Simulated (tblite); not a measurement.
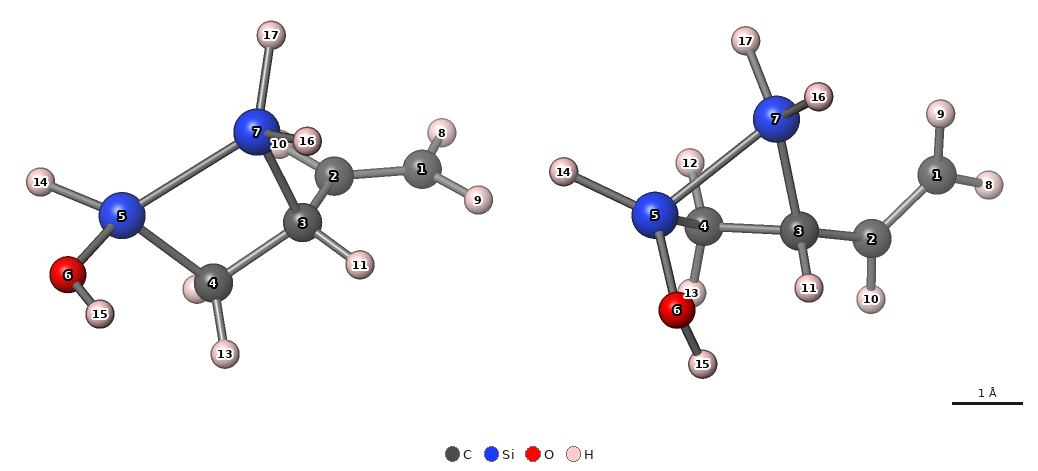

Two geometries of C$_{4}$H$_{10}$OSi$_{2}$, drawn at one scale. One is the start of a relaxation, the other its converged end. A ball-and-stick model, seen at a tilt.

Method: GFN2-xTB geometry optimisation, gas phase (tblite 0.8.0). 

> Which of the two is the end point?

The left one is the relaxed one. The energy falls by 195.4 kJ/mol in 157 geometry steps. H10 moves most after the best rigid fit: 2.46 Å. Largest moves by element: H 2.46 Å, O 1.39 Å, C 0.97 Å, Si 0.48 Å. Near-neighbour distances that change, for instance: C3–Si5 2.342 → 2.715 Å, C3–Si7 1.812 → 1.954 Å, Si5–Si7 2.237 → 2.320 Å, Si5–O6 1.703 → 1.634 Å. Bond angles that change, for instance: O6–Si5–H14 118.0° → 98.5°, C3–C4–Si5 87.0° → 101.8°, Si5–Si7–H17 108.2° → 122.9°. Among other motions, torsion angles change about C2–C3 by about 100°, C3–C4 by about 65°, Si5–O6 by about 45°. The run took 4 s on 1 thread of Intel(R) Xeon(R) Processor @ 2.50GHz, with other jobs on the host.
